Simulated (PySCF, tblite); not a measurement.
# C6H10O: Lewis adducts, part 2 of 4

tblite 0.8.0 and PySCF 2.14.0. Atoms count from 0. The steps go on from the part before.

## (8) Geometry optimisation at PBE0-D3(BJ)/ma-def2-SVP

This step treats C6H11O−, `CCC([O-])=C(C)C`.

What the job is given:

```
{"job": {"xc": "PBE0", "basis": "ma-def2-SVP", "d3": "d3bj", "grid": 1, "kind": "geom"}, "charge": -1, "multiplicity": 1}
C     -2.067611     1.581203     0.184929
C     -1.110051     0.424120     0.093128
C     -1.725591    -0.949347     0.160976
C      0.232559     0.654958    -0.019720
O      0.795754     1.790659    -0.085311
C      1.136707    -0.611546    -0.083364
C      2.615214    -0.253586    -0.052556
H     -1.487737     2.500001     0.131575
H     -2.803423     1.585591    -0.633275
H     -2.813046    -0.870133     0.094517
H     -1.495579    -1.479545     1.098243
H     -1.392859    -1.601279    -0.656056
H      0.913106    -1.163893    -1.004342
H      0.899206    -1.270471     0.758728
H      2.853266     0.250561     0.881703
H      2.839056     0.436736    -0.862432
H      3.247228    -1.141679    -0.148796
H     -2.635295     1.582425     1.127383
```

What it wrote:

```text
step   0  E = -309.91899815  max force = 0.026012
step   1  E = -309.92128687  max force = 0.002397
step   2  E = -309.92136484  max force = 0.000254
step   3  E = -309.92150018  max force = 0.001892
step   4  E = -309.92039318  max force = 0.014284
step   5  E = -309.92173728  max force = 0.006664
step   6  E = -309.92196272  max force = 0.005369
step   7  E = -309.92242814  max force = 0.003765
step   8  E = -309.92269578  max force = 0.001725
step   9  E = -309.92285129  max force = 0.002164
step  10  E = -309.92298784  max force = 0.003241
step  11  E = -309.92317769  max force = 0.002142
step  12  E = -309.92313131  max force = 0.003813
step  13  E = -309.92370750  max force = 0.003080
step  14  E = -309.92390565  max force = 0.001501
step  15  E = -309.92412373  max force = 0.001182
step  16  E = -309.92424133  max force = 0.000863
step  17  E = -309.92434094  max force = 0.000606
step  18  E = -309.92441233  max force = 0.000455
step  19  E = -309.92442904  max force = 0.000307
step  20  E = -309.92443725  max force = 0.000290
optimisation converged
```

It took 4.6 min on 1 thread of Intel Xeon Platinum 8488C, shared host; peak memory 0.8 GiB.

Relaxation path: (the energy doesn't fall at every step)

| step | energy from step 0 (eV) | largest force component (eV/Å) |
| --- | --- | --- |
| 0 | 0.0000 | 1.3376 |
| 1 | -0.0623 | 0.1233 |
| 2 | -0.0644 | 0.0131 |
| 3 | -0.0681 | 0.0973 |
| 4 | -0.0380 | 0.7345 |
| 5 | -0.0745 | 0.3427 |
| 6 | -0.0807 | 0.2761 |
| 7 | -0.0933 | 0.1936 |
| 8 | -0.1006 | 0.0887 |
| 9 | -0.1048 | 0.1113 |
| 10 | -0.1086 | 0.1667 |
| 11 | -0.1137 | 0.1101 |
| 12 | -0.1125 | 0.1961 |
| 13 | -0.1281 | 0.1584 |
| 14 | -0.1335 | 0.0772 |
| 15 | -0.1395 | 0.0608 |
| 16 | -0.1427 | 0.0444 |
| 17 | -0.1454 | 0.0312 |
| 18 | -0.1473 | 0.0234 |
| 19 | -0.1478 | 0.0158 |
| 20 | -0.1480 | 0.0149 |

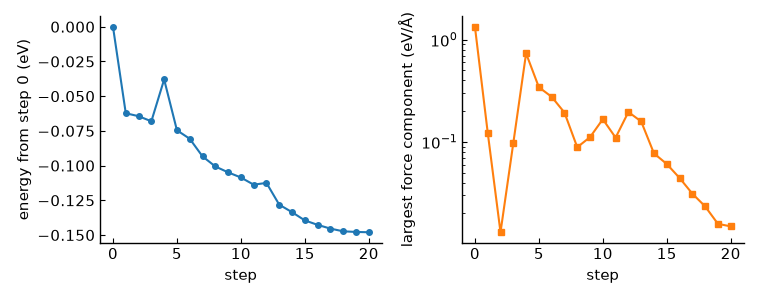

Energy and force, step by step.

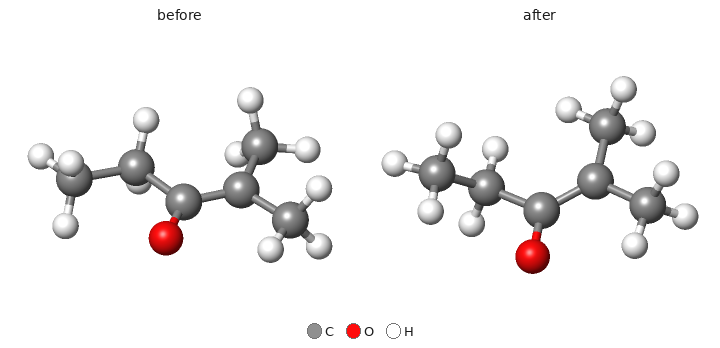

Before and after, at one scale.

Distances of close pairs at the start and the end, largest changes first:

| bond | before (Å) | after (Å) | change (Å) |
| --- | --- | --- | --- |
| C1–C3 | 1.367 | 1.392 | +0.025 |
| C2–H9 | 1.092 | 1.115 | +0.023 |
| C3–C5 | 1.557 | 1.536 | -0.021 |
| C6–H14 | 1.088 | 1.104 | +0.016 |
| C6–H15 | 1.087 | 1.101 | +0.014 |
| C2–H10 | 1.101 | 1.115 | +0.014 |
| C0–H17 | 1.100 | 1.114 | +0.013 |
| C0–H7 | 1.088 | 1.101 | +0.013 |

The next job starts from the end point, and lists it.

| at the end point | value |
| --- | --- |
| point group (found at 0.08 Å tolerance) | C1 |
| rotational constants (GHz, main isotopes) | 4.024, 1.843, 1.384 |

## (9) Single point (C6H11O−, CCC([O-])=C(C)C): wB97X-D3(BJ)/ma-def2-SVP

Geometry: PBE0-D3(BJ)/ma-def2-SVP.

What the job is given:

```
{"job": {"kind": "sp", "xc": "wB97X", "basis": "ma-def2-SVP", "d3": "d3bj", "grid": 2}, "charge": -1, "multiplicity": 1}
C     -2.142856     1.354516     0.282180
C     -1.108732     0.288646     0.091091
C     -1.540679    -1.084109     0.505229
C      0.129682     0.654283    -0.429504
O      0.473646     1.837054    -0.759712
C      1.227950    -0.397629    -0.647110
C      2.488516    -0.052727     0.136434
H     -1.739643     2.317880    -0.066511
H     -3.083209     1.147420    -0.276833
H     -2.452175    -1.424910    -0.038884
H     -1.816638    -1.137855     1.584141
H     -0.773632    -1.856383     0.343919
H      1.465753    -0.381155    -1.727487
H      0.903715    -1.423164    -0.408740
H      2.310681    -0.138774     1.222489
H      2.764468     0.992736    -0.072666
H      3.340532    -0.707144    -0.121772
H     -2.448767     1.475023     1.346236
```

What it wrote:

```text
coarse grid: 14424 points
cycle   1  E = -310.2055714520  dE =  8.698e-01  |g| = 8.507e-01  |ddm| = 4.991e+00
cycle   2  E = -310.0505545667  dE =  1.550e-01  |g| = 1.276e+00  |ddm| = 4.074e+01
cycle   3  E = -310.3772394856  dE = -3.267e-01  |g| = 1.053e-01  |ddm| = 3.637e+01
cycle   4  E = -310.3797114932  dE = -2.472e-03  |g| = 5.797e-02  |ddm| = 1.119e+00
cycle   5  E = -310.3806170901  dE = -9.056e-04  |g| = 8.313e-03  |ddm| = 5.541e-01
cycle   6  E = -310.3806587049  dE = -4.161e-05  |g| = 4.938e-03  |ddm| = 2.780e-01
cycle   7  E = -310.3806698216  dE = -1.112e-05  |g| = 1.463e-03  |ddm| = 1.326e-01
cycle   8  E = -310.3806719891  dE = -2.167e-06  |g| = 4.147e-04  |ddm| = 8.035e-02
final grid: 137552 points
cycle   9  E = -310.4271764887  dE = -2.137e-05  |g| = 5.335e-03  |ddm| = 8.220e-02
cycle  10  E = -310.4271730517  dE =  3.437e-06  |g| = 7.045e-03  |ddm| = 3.167e-02
cycle  11  E = -310.4271823622  dE = -9.311e-06  |g| = 3.685e-04  |ddm| = 2.548e-02
cycle  12  E = -310.4271824024  dE = -4.026e-08  |g| = 1.824e-04  |ddm| = 2.608e-03
cycle  13  E = -310.4271824138  dE = -1.138e-08  |g| = 2.985e-05  |ddm| = 2.320e-03
cycle  14  E = -310.4271824147  dE = -8.790e-10  |g| = 2.150e-05  |ddm| = 1.119e-03
converged SCF energy = -310.4271824147
```

Wall time 14 s (1 thread of Intel Xeon Platinum 8488C, shared host); peak memory 0.95 GiB.

## (10) Single point (C6H11O−, CCC([O-])=C(C)C): wB97X-D3(BJ)/ma-def2-SVP in dichloromethane

Geometry: PBE0-D3(BJ)/ma-def2-SVP.

Settings changed since step 9:

```diff
@@ -1,2 +1,2 @@
-{"job": {"kind": "sp", "xc": "wB97X", "basis": "ma-def2-SVP", "d3": "d3bj", "grid": 2}, "charge": -1, "multiplicity": 1}
+{"job": {"kind": "sp", "xc": "wB97X", "basis": "ma-def2-SVP", "d3": "d3bj", "grid": 2, "solvent": "dichloromethane"}, "charge": -1, "multiplicity": 1}
 C     -2.142856     1.354516     0.282180
```

What it wrote:

```text
final grid: 137552 points
cycle   1  E = -310.5095140630  dE = -3.514e-03  |g| = 4.345e-02  |ddm| = 1.847e+00
cycle   2  E = -310.5098137809  dE = -2.997e-04  |g| = 4.192e-02  |ddm| = 2.613e-01
cycle   3  E = -310.5101766219  dE = -3.628e-04  |g| = 8.998e-03  |ddm| = 1.166e-01
cycle   4  E = -310.5102160365  dE = -3.941e-05  |g| = 3.646e-03  |ddm| = 4.696e-02
cycle   5  E = -310.5102266997  dE = -1.066e-05  |g| = 8.724e-04  |ddm| = 2.359e-02
cycle   6  E = -310.5102275042  dE = -8.045e-07  |g| = 3.398e-04  |ddm| = 1.522e-02
cycle   7  E = -310.5102276061  dE = -1.020e-07  |g| = 1.393e-04  |ddm| = 7.917e-03
cycle   8  E = -310.5102276159  dE = -9.717e-09  |g| = 4.215e-05  |ddm| = 1.590e-03
converged SCF energy = -310.5102276159
```

Run time: 12 s. Hardware: 1 thread of Intel Xeon Platinum 8488C, shared host; peak memory 1.1 GiB.

## (11) Single point (C6H10O): wB97X-D3(BJ)/ma-def2-SVP in dichloromethane

Geometry: PBE0-D3(BJ)/ma-def2-SVP.

What the job is given:

```
{"job": {"kind": "sp", "xc": "wB97X", "basis": "ma-def2-SVP", "d3": "d3bj", "grid": 2, "solvent": "dichloromethane"}, "charge": 0, "multiplicity": 1}
C     -2.014082     1.547453    -0.066113
C     -1.236086     0.457359    -0.000314
C     -1.790228    -0.935642     0.069417
C      0.256796     0.671476    -0.002158
O      0.732887     1.786757     0.006655
C      1.142101    -0.555290    -0.025826
C      2.623774    -0.238652    -0.000762
H     -1.557178     2.538943    -0.114835
H     -3.104440     1.473615    -0.072494
H     -2.888469    -0.919558     0.054519
H     -1.475459    -1.454177     0.989160
H     -1.452250    -1.555445    -0.776041
H      0.873779    -1.141594    -0.923042
H      0.854959    -1.202040     0.821517
H      2.894769     0.310284     0.912411
H      2.906184     0.396992    -0.851806
H      3.220849    -1.161088    -0.041143
```

What it wrote:

```text
final grid: 132176 points
cycle   1  E = -309.7992905957  dE = -9.462e-04  |g| = 3.204e-02  |ddm| = 5.253e-01
cycle   2  E = -309.7992739370  dE =  1.666e-05  |g| = 3.722e-02  |ddm| = 9.491e-02
cycle   3  E = -309.7995312529  dE = -2.573e-04  |g| = 3.829e-03  |ddm| = 5.509e-02
cycle   4  E = -309.7995388896  dE = -7.637e-06  |g| = 9.838e-04  |ddm| = 2.135e-02
cycle   5  E = -309.7995394642  dE = -5.746e-07  |g| = 3.347e-04  |ddm| = 5.196e-03
cycle   6  E = -309.7995395169  dE = -5.271e-08  |g| = 9.591e-05  |ddm| = 2.328e-03
cycle   7  E = -309.7995395247  dE = -7.804e-09  |g| = 5.709e-05  |ddm| = 1.149e-03
converged SCF energy = -309.7995395247
```

It took 11 s on 1 thread of Intel Xeon Platinum 8488C, shared host; peak memory 1.1 GiB.

## (12) Relaxing the molecule with GFN2-xTB

This step treats C₆H₁₁O−, `C=C(C)[C@H]([O-])CC`.

What the job is given:

```
{"job": {"kind": "relax", "xc": "GFN2-xTB", "basis": "xTB"}, "charge": -1, "multiplicity": 1}
C     -1.997800     1.541300    -0.071400
C     -1.246800     0.466000    -0.023300
C     -1.772800    -0.943300     0.072600
C      0.254300     0.686100    -0.022800
O      0.729700     1.782900     0.018000
C      1.131100    -0.557000    -0.034600
C      2.624200    -0.232800    -0.011800
H     -1.545700     2.548000    -0.109800
H     -3.095400     1.466800    -0.073700
H     -2.897800    -0.922200     0.059800
H     -1.482400    -1.458100     0.982300
H     -1.460700    -1.562200    -0.776200
H      0.862600    -1.139200    -0.906400
H      0.862400    -1.204000     0.812600
H      2.887300     0.327200     0.912900
H      2.899800     0.398900    -0.830800
H      3.222100    -1.154900    -0.038100
H      0.062700     0.754100     1.076200
```

What it wrote:

```text
step      E/eV     max force
  0    -613.66231   11.820
  1    -614.75714    5.413
  2    -615.25227    3.569
  3    -615.80101    1.817
  4    -615.89425    1.193
  5    -616.00528    0.616
  6    -616.04687    0.681
  7    -616.08190    0.581
  8    -616.10608    0.421
  9    -616.12745    0.352
 10    -616.14818    0.405
 11    -616.16216    0.387
 12    -616.17307    0.292
 13    -616.18689    0.262
 14    -616.19634    0.319
 15    -616.20504    0.274
 16    -616.21105    0.200
 17    -616.21542    0.172
 18    -616.21921    0.165
 19    -616.22191    0.144
 20    -616.22365    0.085
 21    -616.22518    0.096
 22    -616.22671    0.101
 23    -616.22818    0.094
 24    -616.22947    0.081
 25    -616.23073    0.089
 26    -616.23232    0.097
 27    -616.23423    0.111
 28    -616.23604    0.102
 29    -616.23769    0.103
 30    -616.23962    0.125
 31    -616.24226    0.175
 32    -616.24583    0.174
 33    -616.25002    0.150
 34    -616.25457    0.179
 35    -616.25977    0.204
 36    -616.26653    0.240
 37    -616.27382    0.242
 38    -616.27893    0.165
 39    -616.27550    0.359
 40    -616.28306    0.125
 41    -616.28424    0.114
 42    -616.28735    0.095
 43    -616.28904    0.109
 44    -616.29212    0.141
 45    -616.29480    0.132
 46    -616.29640    0.167
 47    -616.29864    0.136
 48    -616.30050    0.107
 49    -616.30498    0.132
 50    -616.30667    0.131
 51    -616.30975    0.115
 52    -616.31224    0.100
 53    -616.31427    0.107
 54    -616.31552    0.211
 55    -616.31744    0.093
 56    -616.31904    0.070
 57    -616.32027    0.077
 58    -616.32154    0.101
 59    -616.32307    0.099
 60    -616.32513    0.093
 61    -616.32762    0.125
 62    -616.33015    0.132
 63    -616.33230    0.099
 64    -616.33403    0.098
 65    -616.33551    0.091
 66    -616.33680    0.085
 67    -616.33806    0.084
 68    -616.33941    0.079
 69    -616.34076    0.077
 70    -616.34216    0.078
 71    -616.34348    0.085
 72    -616.34437    0.079
 73    -616.34506    0.081
 74    -616.34572    0.074
 75    -616.34638    0.058
 76    -616.34706    0.057
 77    -616.34780    0.053
 78    -616.34860    0.056
 79    -616.34938    0.067
 80    -616.35012    0.068
 81    -616.35088    0.076
 82    -616.35190    0.068
 83    -616.35333    0.094
 84    -616.35503    0.093
 85    -616.35594    0.058
 86    -616.35654    0.057
 87    -616.35700    0.057
 88    -616.35747    0.071
 89    -616.35784    0.074
 90    -616.35808    0.031
 91    -616.35819    0.026
 92    -616.35826    0.021
 93    -616.35832    0.019
 94    -616.35836    0.017
 95    -616.35838    0.009
```

Along the way: (not every step is listed)

| step | energy from step 0 (eV) | largest force (eV/Å) |
| --- | --- | --- |
| 0 | 0.0000 | 11.8197 |
| 1 | -1.0948 | 5.4129 |
| 2 | -1.5900 | 3.5689 |
| 3 | -2.1387 | 1.8167 |
| 4 | -2.2319 | 1.1935 |
| 5 | -2.3430 | 0.6165 |
| 6 | -2.3846 | 0.6810 |
| 7 | -2.4196 | 0.5814 |
| 8 | -2.4438 | 0.4213 |
| 16 | -2.5487 | 0.2002 |
| 24 | -2.5672 | 0.0810 |
| 32 | -2.5835 | 0.1740 |
| 40 | -2.6207 | 0.1246 |
| 48 | -2.6382 | 0.1065 |
| 56 | -2.6567 | 0.0703 |
| 64 | -2.6717 | 0.0979 |
| 72 | -2.6821 | 0.0790 |
| 80 | -2.6878 | 0.0682 |
| 88 | -2.6952 | 0.0710 |
| 90 | -2.6958 | 0.0314 |
| 91 | -2.6959 | 0.0260 |
| 92 | -2.6959 | 0.0210 |
| 93 | -2.6960 | 0.0192 |
| 94 | -2.6960 | 0.0166 |
| 95 | -2.6961 | 0.0094 |

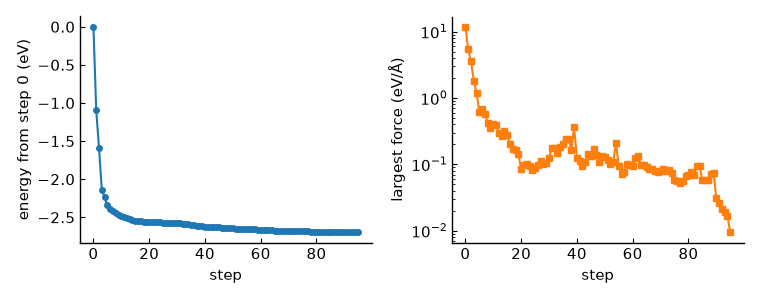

Energy and force, step by step.

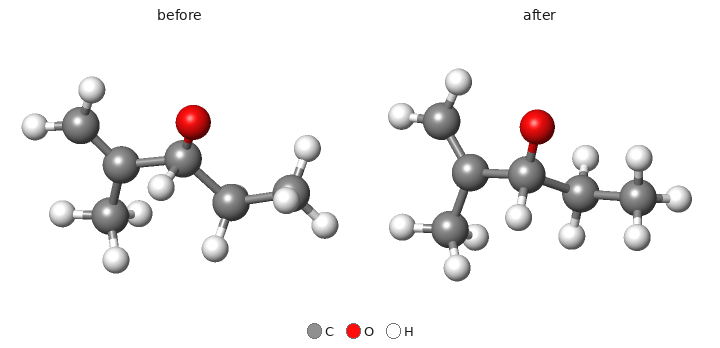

The geometry before (left) and after (right).

Close pairs (by a distance rule), those that changed most:

| bond | before (Å) | after (Å) | change (Å) |
| --- | --- | --- | --- |
| C3–O4 | 1.196 | 1.298 | +0.102 |
| C3–C5 | 1.521 | 1.596 | +0.075 |
| C3–H17 | 1.118 | 1.160 | +0.042 |
| C1–C3 | 1.517 | 1.554 | +0.037 |
| C2–H9 | 1.125 | 1.093 | -0.032 |
| C0–H7 | 1.104 | 1.077 | -0.027 |
| C6–H14 | 1.113 | 1.091 | -0.022 |
| C6–H15 | 1.070 | 1.089 | +0.019 |

The final coordinates are the input of the step that follows.

## (13) Vibrational analysis with GFN2-xTB

What the job is given:

```
{"job": {"kind": "ir", "xc": "GFN2-xTB", "basis": "xTB"}, "charge": -1, "multiplicity": 1}
C     -1.911287     1.339728    -0.582533
C     -1.224240     0.429000     0.086007
C     -1.847536    -0.866374     0.529328
C      0.262089     0.701913     0.448040
O      0.690774     1.906173     0.219848
C      1.093250    -0.432814    -0.306804
C      2.568233    -0.250212     0.006866
H     -1.409656     2.247965    -0.871690
H     -2.957119     1.231365    -0.851607
H     -2.935220    -0.780701     0.591604
H     -1.462090    -1.162531     1.505341
H     -1.613360    -1.663752    -0.179568
H      0.928579    -0.297808    -1.379438
H      0.755768    -1.434141    -0.019837
H      2.780000    -0.548437     1.034363
H      2.782164     0.813371    -0.091318
H      3.214753    -0.821447    -0.665684
H      0.321519     0.386231     1.562583
```

What it wrote:

```text
mode    cm-1     km/mol
  1      53.0      4.93
  2      79.4      2.23
  3     122.0      0.86
  4     174.7      6.79
  5     209.3      2.80
  6     255.4      8.47
  7     285.1      2.03
  8     351.6      3.92
  9     471.4      2.63
 10     485.6      0.93
 11     568.0      1.23
 12     676.9     10.53
 13     769.1     24.54
 14     819.5     36.32
 15     855.3     13.39
 16     868.7     41.24
 17     931.3      3.83
 18    1002.2      0.47
 19    1011.3     11.00
 20    1020.7      6.84
 21    1051.4     20.59
 22    1095.0      8.97
 23    1207.2     94.64
 24    1218.3    107.97
 25    1239.6     46.92
 26    1268.0    119.71
 27    1284.9     17.06
 28    1361.7     57.10
 29    1376.5      5.96
 30    1382.0     34.10
 31    1394.1     40.32
 32    1483.1      4.38
 33    1496.5      4.06
 34    1501.3      1.73
 35    1505.7      0.80
 36    1511.0      3.44
 37    1706.5     20.39
 38    2105.1    572.82
 39    2904.9    134.38
 40    2928.4    137.79
 41    2946.1     49.79
 42    2948.3    119.31
 43    2960.1     75.39
 44    2982.1    247.16
 45    2987.4     49.58
 46    2990.3    101.20
 47    3005.3     16.06
 48    3107.5     24.45
ZPE 394.521  H(298)-E 420.529  G(298)-E 308.249 kJ/mol  S 376.59 J/(mol K)
```

Which atoms move in the most intense modes:

| cm⁻¹ | km/mol | atoms |
| --- | --- | --- |
| 1218 | 108.0 | C3 26 %, H17 17 %, O4 14 %, C1 14 % |
| 1268 | 119.7 | H13 21 %, C3 20 %, H12 18 %, O4 11 % |
| 2105 | 572.8 | H17 95 % |
| 2905 | 134.4 | H13 90 % |
| 2928 | 137.8 | H16 82 % |
| 2948 | 119.3 | H12 73 % |
| 2982 | 247.2 | H8 89 % |
| 2990 | 101.2 | H10 79 % |

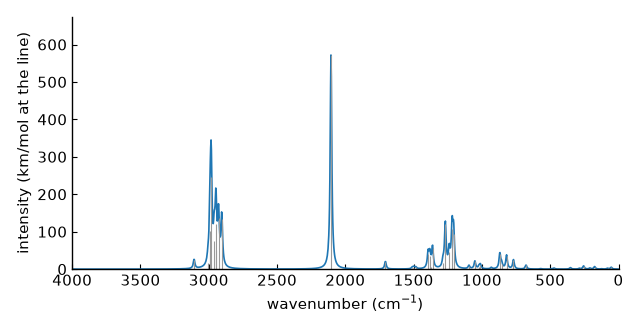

The infrared spectrum from these modes, unscaled. Lines are broadened to a width of 14 cm⁻¹ (Lorentzian).

## (14) Geometry optimisation at PBE0-D3(BJ)/ma-def2-SVP

This step treats C₆H₁₁O−, `C=C(C)[C@H]([O-])CC`.

Settings changed since step 13:

```diff
@@ -1,2 +1,2 @@
-{"job": {"kind": "ir", "xc": "GFN2-xTB", "basis": "xTB"}, "charge": -1, "multiplicity": 1}
+{"job": {"xc": "PBE0", "basis": "ma-def2-SVP", "d3": "d3bj", "grid": 1, "kind": "geom"}, "charge": -1, "multiplicity": 1}
 C     -1.911287     1.339728    -0.582533
```

What it wrote:

```text
step   0  E = -309.88818563  max force = 0.017174
step   1  E = -309.89092222  max force = 0.004104
step   2  E = -309.89110843  max force = 0.000753
step   3  E = -309.89115395  max force = 0.001044
step   4  E = -309.89115888  max force = 0.000327
optimisation converged
```

Run time: 65 s. Hardware: 1 thread of Intel Xeon Platinum 8488C, shared host; peak memory 0.75 GiB.

The steps of the relaxation:

| step | energy from step 0 (eV) | largest force component (eV/Å) |
| --- | --- | --- |
| 0 | 0.0000 | 0.8831 |
| 1 | -0.0745 | 0.2110 |
| 2 | -0.0795 | 0.0387 |
| 3 | -0.0808 | 0.0537 |
| 4 | -0.0809 | 0.0168 |

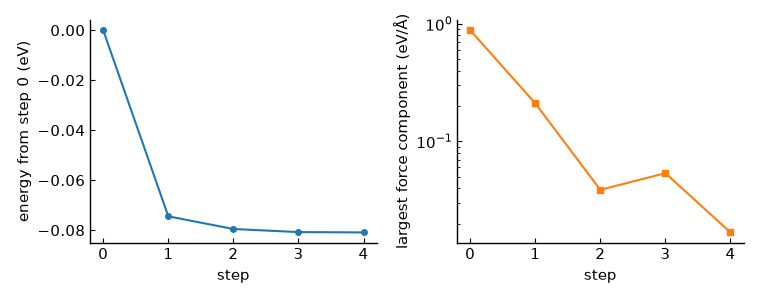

Energy and largest force along the relaxation.

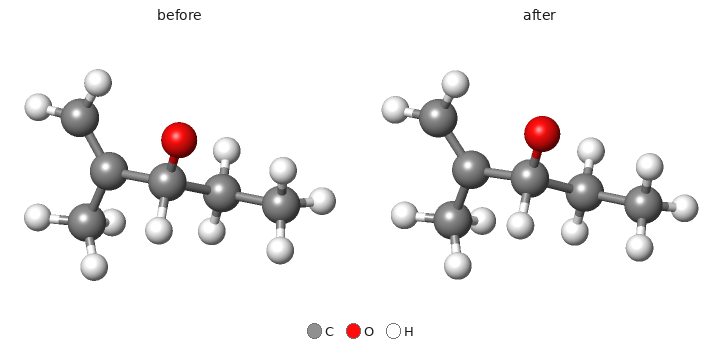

Before and after, at one scale.

Distances of close pairs at the start and the end, largest changes first:

| bond | before (Å) | after (Å) | change (Å) |
| --- | --- | --- | --- |
| C3–C5 | 1.596 | 1.566 | -0.030 |
| C3–O4 | 1.298 | 1.318 | +0.019 |
| C0–H7 | 1.077 | 1.096 | +0.019 |
| C0–C1 | 1.322 | 1.340 | +0.018 |
| C6–H14 | 1.091 | 1.105 | +0.014 |
| C2–H10 | 1.090 | 1.104 | +0.014 |
| C5–H12 | 1.094 | 1.106 | +0.013 |
| C5–H13 | 1.095 | 1.108 | +0.013 |

The final coordinates are the input of the step that follows.

| at the end point | value |
| --- | --- |
| point group (found at 0.08 Å tolerance) | C1 |
| rotational constants (GHz, main isotopes) | 4.227, 1.828, 1.388 |

(Continued in part 3 of 4.)
